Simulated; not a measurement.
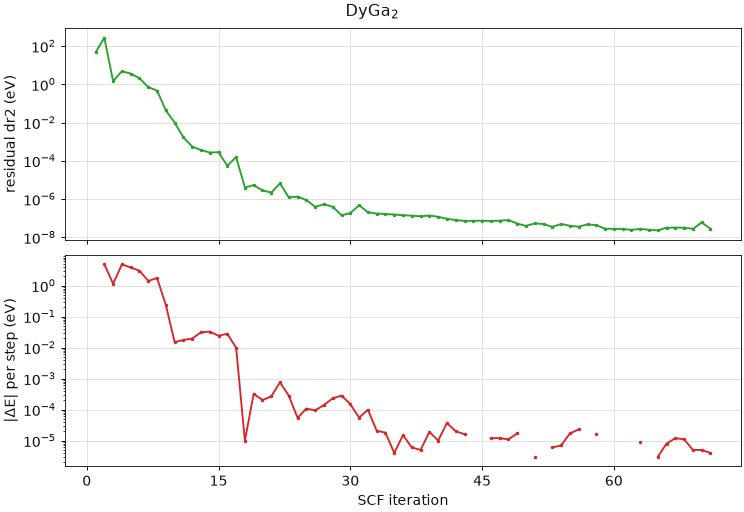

The plot shows the SCF iterations of a calculation: density residual dr2, step-to-step change of the Harris–Foulkes energy. Energy differences below 3 × 10⁻⁶ eV aren't drawn.

Program: an electronic-structure code.

```
crystal:
  lattice:
    - [6.0682896117, 3.5035286408, 0.0]
    - [-6.0682896117, 3.5035286408, 0.0]
    - [0.0, 0.0, 4.3803425202]
  atoms:
    - { symbol: Dy, position: [0.0, 0.0, 0.0], spin: 5.0, spin_axis: [1.0, 0.0, 0.0] }
    - { symbol: Ga, position: [0.3333333333, 0.3333333333, 0.5] }
    - { symbol: Ga, position: [0.3333333333, 1.0, 0.5] }
    - { symbol: Dy, position: [0.3333333333, 0.6666666667, 0.0], spin: 5.0, spin_axis: [1.0, 0.0, 0.0] }
    - { symbol: Ga, position: [0.6666666667, 1.0, 0.5] }
    - { symbol: Ga, position: [0.6666666667, 0.6666666667, 0.5] }
    - { symbol: Dy, position: [0.6666666667, 0.3333333333, 0.0], spin: 5.0, spin_axis: [1.0, 0.0, 0.0] }
    - { symbol: Ga, position: [0.0, 0.6666666667, 0.5] }
    - { symbol: Ga, position: [0.0, 0.3333333333, 0.5] }
basis:
  ecutwfc: 420
  ecutrho_ratio: 4
kpoints:
  mp_grid: { grid: [4, 4, 4] }
hamiltonian:
  xc: pbesol
  hubbard: { sites: [{ species: Dy, l: f, u_eff: 6.0 }] }
scf:
  occupations: { method: gaussian, width: 0.05 }
  lower_state_search: "off"
output:
  forces: true
  stress: true
  eigenvalues: true
  populations: true
  hubbard: { sites: [{ species: Dy, l: f }] }
magnetization:
  noncollinear: true
  spin_orbit: true
```

Launched with:
```bash
dft run input.yaml --threads 8 --pin off --max-ram 15360MiB --backend cpu --events-out ev --progress --plain --runs-dir out
```

> Did the calculation converge?

It was still iterating, at step 71, when the time limit ended it. After 1 sharp jump up on the way, the residual stalls around 5 × 10⁻⁸ from about step 41 on. After iteration 71 the program gave up density mixing and went on by direct minimisation of the free energy. The program keeps the magnetisation out of the quasi-Newton mixer until iteration 6 and then restarts the mixer with it.

> Read the residual at the first and at the last step drawn.

It starts near 50 and ends near 3 × 10⁻⁸ eV.

The PBEsol+U single point with spin-orbit coupling behind this (9 atoms in its input) was stopped at its time limit after 9.5 min of wall time on 8 threads of Arm Neoverse V2, with a peak memory of 5.5 GiB. The host was shared with other jobs. The program was a development build.
